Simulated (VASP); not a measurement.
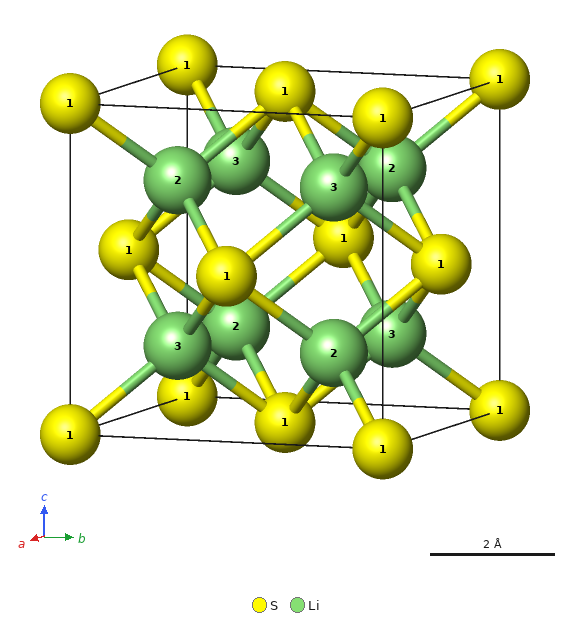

*The input geometry (ball-and-stick view of the cell 4 times as large as that of the calculation, set on its symmetry axes, seen slightly off an axis; atoms are numbered from 1 in the order of the input).*

Near neighbours in the crystal (not all of them lie inside the picture): S has 8 Li at 2.34 Å; Li has 4 S at 2.34 Å.

# Li2S: phonon calculation (part 1 of 3)

- system: Li2S (Fm-3m, 3 atoms in the cell)
- method: Kohn-Sham DFT of a periodic cell, PBEsol, VASP PAW PBE potentials, recommended, no spin polarisation (VASP 6.6.1)

It belongs to a series of runs on one base structure; here: zone-centre phonons and field response at this volume.

### INCAR
```
ALGO     = Normal         # electronic algorithm
EDIFF    = 1E-8           # SCF threshold, eV
ENCUT    = 520            # plane-wave cutoff, eV
GGA      = PS             # functional
IBRION   = 8              # ionic algorithm
ISIF     = 2              # what is computed and relaxed
ISMEAR   = 0              # smearing method
LASPH    = True           # aspherical terms in the spheres
LCHARG   = True           # write CHGCAR
LEPSILON = True           # dielectric tensor by DFPT
LREAL    = False          # projectors in reciprocal space
LWAVE    = False          # write WAVECAR
NBANDS   = 13             # bands
NELM     = 100            # most SCF steps
NSW      = 1              # ionic steps
PREC     = Accurate       # precision mode
SIGMA    = 0.01           # smearing width, eV
```

### KPOINTS
```
k-points
0
Gamma
  8 8 8
```

### POSCAR
```
Li2S
1.0
    0.0000000000      2.7056000000      2.7056000000
    2.7056000000      0.0000000000      2.7056000000
    2.7056000000      2.7056000000      0.0000000000
S Li
1 2
Direct
    0.0000000000      0.0000000000      0.0000000000
    0.2500000000      0.2500000000      0.2500000000
    0.7500000000      0.7500000000      0.7500000000
```

Hardware: 1 thread of Intel Xeon (Emerald Rapids), 128 GiB of memory available, shared host.

Run as:
```bash
cat potpaw_PBE.64/S/POTCAR potpaw_PBE.64/Li_sv/POTCAR > POTCAR
mpirun -np 1 vasp_std > vasp.out
```

### OSZICAR
```
N       E                     dE             d eps       ncg     rms          rms(c)
DAV:   1     0.435446065955E+02    0.43545E+02   -0.55263E+03   754   0.921E+02
DAV:   2    -0.579685577318E+01   -0.49341E+02   -0.47150E+02   974   0.191E+02
DAV:   3    -0.124360115930E+02   -0.66392E+01   -0.65831E+01  1404   0.463E+01
DAV:   4    -0.125421083236E+02   -0.10610E+00   -0.10608E+00  1021   0.867E+00
DAV:   5    -0.125436094896E+02   -0.15012E-02   -0.15011E-02  1170   0.865E-01    0.393E+00
DAV:   6    -0.122783319531E+02    0.26528E+00   -0.38686E-01   913   0.259E+00    0.293E+00
DAV:   7    -0.122523060937E+02    0.26026E-01   -0.12134E-01  1092   0.162E+00    0.166E+00
DAV:   8    -0.122560252963E+02   -0.37192E-02   -0.19647E-02  1027   0.837E-01    0.623E-01
DAV:   9    -0.122557634905E+02    0.26181E-03   -0.46042E-04  1066   0.133E-01    0.418E-01
DAV:  10    -0.122557671682E+02   -0.36778E-05   -0.48057E-04   864   0.123E-01    0.183E-01
DAV:  11    -0.122557660745E+02    0.10937E-05   -0.31615E-05  1060   0.435E-02    0.764E-02
DAV:  12    -0.122557662566E+02   -0.18211E-06   -0.44252E-06   968   0.150E-02    0.125E-02
DAV:  13    -0.122557662873E+02   -0.30638E-07   -0.70842E-07  1061   0.589E-03    0.861E-03
DAV:  14    -0.122557662524E+02    0.34922E-07   -0.55796E-08   919   0.192E-03    0.152E-03
DAV:  15    -0.122557662375E+02    0.14853E-07   -0.23814E-08  1041   0.993E-04    0.512E-04
DAV:  16    -0.122557662339E+02    0.36271E-08   -0.33261E-09   515   0.534E-04
   1 F= -.12255766E+02 E0= -.12255766E+02  d E =-.322501E-58
 Linear response reoptimize wavefunctions
DAV:   1    -0.122557662359E+02   -0.20011E-08   -0.96991E-10   692   0.252E-04
DAV:   2    -0.122557662359E+02   -0.59117E-11   -0.15082E-10   487   0.111E-04
 Linear response G [H, r] |phi>, progress :
  Direction:   1
       N       E                     dE             d eps       ncg     rms
RMM:   1    -0.219311993986E+02   -0.21931E+02    0.13866E+03   922   0.373E+02
RMM:   2    -0.410136126999E+02   -0.19082E+02   -0.18382E+01  1687   0.294E+01
RMM:   3    -0.417699816183E+02   -0.75637E+00   -0.28421E+00  1835   0.101E+01
RMM:   4    -0.419239846823E+02   -0.15400E+00   -0.60183E-01  1925   0.408E+00
RMM:   5    -0.419366817730E+02   -0.12697E-01   -0.88575E-02  1935   0.113E+00
RMM:   6    -0.419376235671E+02   -0.94179E-03   -0.16853E-02  1990   0.451E-01
RMM:   7    -0.419376824970E+02   -0.58930E-04    0.25180E-04  1991   0.158E-01
RMM:   8    -0.419377314161E+02   -0.48919E-04    0.18185E-02  1992   0.645E-02
RMM:   9    -0.419378021016E+02   -0.70686E-04    0.79110E-03  2012   0.291E-02
RMM:  10    -0.419378047166E+02   -0.26150E-05    0.26071E-03  1996   0.138E-02
RMM:  11    -0.419378018738E+02    0.28428E-05    0.87354E-04  1960   0.694E-03
RMM:  12    -0.419378050939E+02   -0.32201E-05    0.34733E-04  1868   0.373E-03
RMM:  13    -0.419378075915E+02   -0.24976E-05    0.38444E-05  1781   0.213E-03
RMM:  14    -0.419378075632E+02    0.28345E-07    0.29904E-05  1702   0.133E-03
RMM:  15    -0.419378071766E+02    0.38653E-06   -0.46531E-05  1604   0.883E-04
RMM:  16    -0.419378074466E+02   -0.26999E-06   -0.89191E-07  1531   0.667E-04
RMM:  17    -0.419378072964E+02    0.15025E-06   -0.69004E-06  1465   0.554E-04
RMM:  18    -0.419378074824E+02   -0.18601E-06   -0.39705E-06  1396   0.495E-04
RMM:  19    -0.419378073924E+02    0.89958E-07    0.19908E-06  1335   0.456E-04
RMM:  20    -0.419378074881E+02   -0.95666E-07   -0.26317E-06  1267   0.434E-04
RMM:  21    -0.419378074135E+02    0.74571E-07    0.15284E-06  1217   0.422E-04
RMM:  22    -0.419378074500E+02   -0.36466E-07   -0.48246E-06  1206   0.413E-04
RMM:  23    -0.419378074315E+02    0.18475E-07    0.41322E-08  1184   0.410E-04
 Linear response G [H, r] |phi>, progress :
  Direction:   2
       N       E                     dE             d eps       ncg     rms
RMM:   1    -0.212218010377E+02   -0.21222E+02    0.14247E+03   912   0.375E+02
RMM:   2    -0.421583424603E+02   -0.20937E+02   -0.20617E+01  1681   0.295E+01
RMM:   3    -0.427989461444E+02   -0.64060E+00   -0.35725E+00  1808   0.101E+01
RMM:   4    -0.428917583474E+02   -0.92812E-01   -0.50202E-01  1913   0.377E+00
RMM:   5    -0.429021876615E+02   -0.10429E-01   -0.73373E-02  1937   0.104E+00
RMM:   6    -0.429031714757E+02   -0.98381E-03   -0.12802E-02  2000   0.399E-01
RMM:   7    -0.429032591257E+02   -0.87650E-04    0.13547E-04  2009   0.147E-01
RMM:   8    -0.429034610311E+02   -0.20191E-03    0.59854E-03  2013   0.610E-02
RMM:   9    -0.429033985727E+02    0.62458E-04    0.88833E-03  2015   0.274E-02
RMM:  10    -0.429034141531E+02   -0.15580E-04    0.39716E-03  1984   0.131E-02
RMM:  11    -0.429034128776E+02    0.12755E-05    0.15474E-03  1951   0.668E-03
RMM:  12    -0.429034155239E+02   -0.26463E-05    0.70372E-04  1911   0.368E-03
RMM:  13    -0.429034138459E+02    0.16780E-05    0.50233E-04  1792   0.219E-03
RMM:  14    -0.429034152885E+02   -0.14426E-05    0.14328E-04  1719   0.145E-03
RMM:  15    -0.429034139944E+02    0.12940E-05    0.19666E-04  1636   0.105E-03
RMM:  16    -0.429034143781E+02   -0.38362E-06    0.77991E-05  1557   0.827E-04
RMM:  17    -0.429034141519E+02    0.22617E-06    0.65537E-05  1464   0.713E-04
RMM:  18    -0.429034140243E+02    0.12761E-06    0.29141E-05  1412   0.651E-04
RMM:  19    -0.429034141703E+02   -0.14606E-06    0.21718E-05  1360   0.615E-04
RMM:  20    -0.429034141490E+02    0.21354E-07   -0.24688E-06  1310   0.597E-04
RMM:  21    -0.429034141640E+02   -0.15002E-07    0.15293E-05  1241   0.579E-04
RMM:  22    -0.429034141651E+02   -0.11513E-08   -0.44896E-06  1227   0.571E-04
 Linear response G [H, r] |phi>, progress :
  Direction:   3
       N       E                     dE             d eps       ncg     rms
RMM:   1    -0.224066838866E+02   -0.22407E+02    0.88162E+02  1025   0.303E+02
RMM:   2    -0.348103241074E+02   -0.12404E+02   -0.14394E+01  1599   0.265E+01
RMM:   3    -0.354406924981E+02   -0.63037E+00   -0.25348E+00  1723   0.950E+00
RMM:   4    -0.355784560841E+02   -0.13776E+00   -0.43516E-01  1840   0.366E+00
RMM:   5    -0.355935737617E+02   -0.15118E-01   -0.48867E-02  1848   0.884E-01
RMM:   6    -0.355947535160E+02   -0.11798E-02   -0.76466E-03  1946   0.321E-01
RMM:   7    -0.355949487842E+02   -0.19527E-03   -0.17322E-03  1961   0.111E-01
RMM:   8    -0.355949795459E+02   -0.30762E-04   -0.57788E-04  1980   0.452E-02
RMM:   9    -0.355949902971E+02   -0.10751E-04   -0.48050E-04  1988   0.203E-02
RMM:  10    -0.355949922436E+02   -0.19465E-05   -0.87235E-04  1924   0.958E-03
RMM:  11    -0.355949931735E+02   -0.92986E-06   -0.14565E-04  1890   0.513E-03
RMM:  12    -0.355949933571E+02   -0.18368E-06   -0.96463E-05  1814   0.288E-03
RMM:  13    -0.355949934990E+02   -0.14181E-06    0.14765E-07  1677   0.177E-03
RMM:  14    -0.355949934940E+02    0.49818E-08    0.22924E-05  1561   0.121E-03
RMM:  15    -0.355949935295E+02   -0.35550E-07    0.88695E-06  1515   0.936E-04
RMM:  16    -0.355949934941E+02    0.35408E-07    0.12575E-05  1449   0.769E-04
RMM:  17    -0.355949935417E+02   -0.47535E-07    0.91262E-06  1377   0.684E-04
RMM:  18    -0.355949934894E+02    0.52211E-07   -0.23562E-08  1321   0.636E-04
RMM:  19    -0.355949935125E+02   -0.23050E-07   -0.18485E-06  1256   0.609E-04
RMM:  20    -0.355949934819E+02    0.30559E-07    0.12869E-05  1209   0.592E-04
RMM:  21    -0.355949935404E+02   -0.58475E-07    0.38593E-06  1166   0.586E-04
 Linear response to external field (no local field effect), progress :
  Direction:   1
       N       E                     dE             d eps       ncg     rms          rms(c)
RMM:   1    -0.399350494023E+00   -0.39935E+00   -0.13131E+00  1688   0.390E+00
RMM:   2    -0.440956848250E+00   -0.41606E-01   -0.82695E-02  1691   0.119E+00
RMM:   3    -0.446293549148E+00   -0.53367E-02   -0.18936E-02  1804   0.488E-01
RMM:   4    -0.447264459329E+00   -0.97091E-03   -0.40020E-03  1832   0.195E-01
RMM:   5    -0.447428055211E+00   -0.16360E-03   -0.77721E-04  1855   0.790E-02
RMM:   6    -0.447461260154E+00   -0.33205E-04   -0.15532E-04  1908   0.311E-02
RMM:   7    -0.447466269681E+00   -0.50095E-05   -0.15243E-04  1911   0.121E-02
RMM:   8    -0.447467320131E+00   -0.10505E-05   -0.11684E-05  1945   0.531E-03
RMM:   9    -0.447467547969E+00   -0.22784E-06   -0.10170E-04  1895   0.243E-03
RMM:  10    -0.447467618850E+00   -0.70882E-07    0.97867E-06  1744   0.115E-03
RMM:  11    -0.447467634747E+00   -0.15897E-07   -0.43773E-05  1604   0.589E-04
RMM:  12    -0.447467641790E+00   -0.70431E-08    0.10172E-05  1490   0.310E-04
RMM:  13    -0.447467643337E+00   -0.15471E-08   -0.12945E-05  1398   0.187E-04
RMM:  14    -0.447467644336E+00   -0.99831E-09    0.41051E-06  1323   0.119E-04
RMM:  15    -0.447467644298E+00    0.37145E-10   -0.40705E-06  1270   0.868E-05
RMM:  16    -0.447467644905E+00   -0.60695E-09    0.17556E-06  1201   0.696E-05
RMM:  17    -0.447467641817E+00    0.30880E-08   -0.12409E-06  1108   0.606E-05
RMM:  18    -0.447467641861E+00   -0.43711E-10    0.83096E-07  1068   0.565E-05
RMM:  19    -0.447467639313E+00    0.25479E-08   -0.38098E-07  1029   0.536E-05
RMM:  20    -0.447467639292E+00    0.20789E-10    0.47065E-07  1012   0.529E-05
RMM:  21    -0.447467639288E+00    0.48317E-11   -0.64398E-08   992   0.518E-05
 Linear response to external field (no local field effect), progress :
  Direction:   2
       N       E                     dE             d eps       ncg     rms          rms(c)
RMM:   1    -0.401312575318E+00   -0.40131E+00   -0.12664E+00  1700   0.396E+00
RMM:   2    -0.445968898040E+00   -0.44656E-01   -0.92360E-02  1683   0.125E+00
RMM:   3    -0.451883804308E+00   -0.59149E-02   -0.20603E-02  1786   0.507E-01
RMM:   4    -0.452944999304E+00   -0.10612E-02   -0.41426E-03  1839   0.197E-01
RMM:   5    -0.453113018629E+00   -0.16802E-03   -0.77990E-04  1867   0.782E-02
RMM:   6    -0.453147858083E+00   -0.34839E-04   -0.14914E-04  1891   0.299E-02
RMM:   7    -0.453153092712E+00   -0.52346E-05   -0.12411E-04  1916   0.119E-02
RMM:   8    -0.453154182874E+00   -0.10902E-05   -0.52386E-05  1926   0.520E-03
RMM:   9    -0.453154427389E+00   -0.24452E-06   -0.14599E-04  1885   0.240E-03
RMM:  10    -0.453154485966E+00   -0.58577E-07    0.10372E-06  1700   0.114E-03
RMM:  11    -0.453154510608E+00   -0.24642E-07   -0.55450E-05  1554   0.586E-04
RMM:  12    -0.453154514870E+00   -0.42622E-08    0.49862E-06  1437   0.313E-04
RMM:  13    -0.453154516358E+00   -0.14885E-08   -0.16056E-05  1346   0.193E-04
RMM:  14    -0.453154517633E+00   -0.12750E-08    0.20511E-06  1251   0.125E-04
RMM:  15    -0.453154518367E+00   -0.73325E-09   -0.46997E-06  1204   0.959E-05
RMM:  16    -0.453154518270E+00    0.96438E-10    0.74342E-07  1140   0.795E-05
RMM:  17    -0.453154517583E+00    0.68719E-09   -0.14464E-06  1073   0.708E-05
RMM:  18    -0.453154517432E+00    0.15083E-09   -0.13556E-07   999   0.667E-05
RMM:  19    -0.453154515195E+00    0.22376E-08   -0.66936E-07   952   0.648E-05
RMM:  20    -0.453154515097E+00    0.97390E-10    0.76454E-08   942   0.639E-05
 Linear response to external field (no local field effect), progress :
  Direction:   3
       N       E                     dE             d eps       ncg     rms          rms(c)
RMM:   1    -0.266877297764E+00   -0.26688E+00   -0.97685E-01  1637   0.314E+00
RMM:   2    -0.280420403556E+00   -0.13543E-01   -0.38577E-02  1618   0.737E-01
RMM:   3    -0.282045705730E+00   -0.16253E-02   -0.77854E-03  1705   0.264E-01
RMM:   4    -0.282312236113E+00   -0.26653E-03   -0.16078E-03  1769   0.104E-01
RMM:   5    -0.282367109407E+00   -0.54873E-04   -0.30943E-04  1776   0.404E-02
RMM:   6    -0.282377933487E+00   -0.10824E-04   -0.92703E-05  1833   0.165E-02
RMM:   7    -0.282379965633E+00   -0.20321E-05    0.16603E-05  1805   0.590E-03
RMM:   8    -0.282380310482E+00   -0.34485E-06   -0.46570E-05  1826   0.246E-03
RMM:   9    -0.282380369265E+00   -0.58783E-07   -0.27946E-05  1764   0.106E-03
RMM:  10    -0.282380382753E+00   -0.13488E-07   -0.10398E-05  1553   0.491E-04
RMM:  11    -0.282380387243E+00   -0.44905E-08   -0.14545E-05  1377   0.253E-04
RMM:  12    -0.282380387878E+00   -0.63439E-09   -0.29755E-06  1261   0.150E-04
RMM:  13    -0.282380388498E+00   -0.61991E-09   -0.27190E-06  1177   0.102E-04
RMM:  14    -0.282380388556E+00   -0.58404E-10   -0.56664E-07  1119   0.788E-05
RMM:  15    -0.282380386067E+00    0.24892E-08   -0.48271E-07  1073   0.659E-05
RMM:  16    -0.282380386469E+00   -0.40233E-09   -0.17884E-07  1029   0.607E-05
RMM:  17    -0.282380386613E+00   -0.14314E-09   -0.64971E-08  1003   0.584E-05
 Linear response to external field, progress :
  Direction:   1
       N       E                     dE             d eps       ncg     rms          rms(c)
RMM:   1    -0.355922601756E+00   -0.35592E+00   -0.11862E+00  3375   0.366E+00
RMM:   2    -0.389042463164E+00   -0.33120E-01   -0.69846E-02  3345   0.105E+00    0.135E+00
RMM:   3    -0.352014136364E+00    0.37028E-01   -0.56274E-02  3268   0.982E-01    0.703E-01
RMM:   4    -0.362750702507E+00   -0.10737E-01   -0.23653E-02  3354   0.687E-01    0.236E-01
RMM:   5    -0.376543197743E+00   -0.13792E-01   -0.45342E-03  3426   0.324E-01    0.558E-02
RMM:   6    -0.377233068516E+00   -0.68987E-03   -0.12989E-03  3639   0.126E-01    0.175E-02
RMM:   7    -0.377930201604E+00   -0.69713E-03   -0.56461E-04  3621   0.621E-02    0.346E-03
RMM:   8    -0.377866813627E+00    0.63388E-04   -0.17894E-04  3731   0.276E-02    0.508E-03
RMM:   9    -0.377948725236E+00   -0.81912E-04   -0.75550E-05  3734   0.141E-02    0.420E-04
RMM:  10    -0.377949556376E+00   -0.83114E-06   -0.61835E-05  3984   0.606E-03    0.696E-04
RMM:  11    -0.377955579204E+00   -0.60228E-05   -0.50252E-05  3741   0.307E-03    0.758E-05
RMM:  12    -0.377955457439E+00    0.12177E-06   -0.17050E-05  3788   0.149E-03    0.201E-04
RMM:  13    -0.377956370569E+00   -0.91313E-06   -0.14666E-05  3779   0.814E-04    0.929E-05
RMM:  14    -0.377957720760E+00   -0.13502E-05   -0.37959E-06  3678   0.501E-04    0.579E-05
RMM:  15    -0.377957393345E+00    0.32742E-06   -0.66536E-06  3263   0.264E-04    0.208E-05
RMM:  16    -0.377957468979E+00   -0.75635E-07   -0.11251E-06  2540   0.153E-04    0.175E-05
RMM:  17    -0.377957597661E+00   -0.12868E-06   -0.26825E-06  2398   0.109E-04    0.910E-06
 Linear response to external field, progress :
  Direction:   2
       N       E                     dE             d eps       ncg     rms          rms(c)
RMM:   1    -0.355809924908E+00   -0.35581E+00   -0.11851E+00  3393   0.367E+00
RMM:   2    -0.389149621814E+00   -0.33340E-01   -0.71858E-02  3367   0.106E+00    0.135E+00
RMM:   3    -0.352046077906E+00    0.37104E-01   -0.56377E-02  3300   0.984E-01    0.703E-01
RMM:   4    -0.362763026110E+00   -0.10717E-01   -0.23487E-02  3386   0.686E-01    0.236E-01
```

The PBEsol phonon run behind this took 5.8 min on one MPI rank of Intel Xeon Platinum 8559C (Emerald Rapids). The machine was shared with other jobs, which can slow a run.
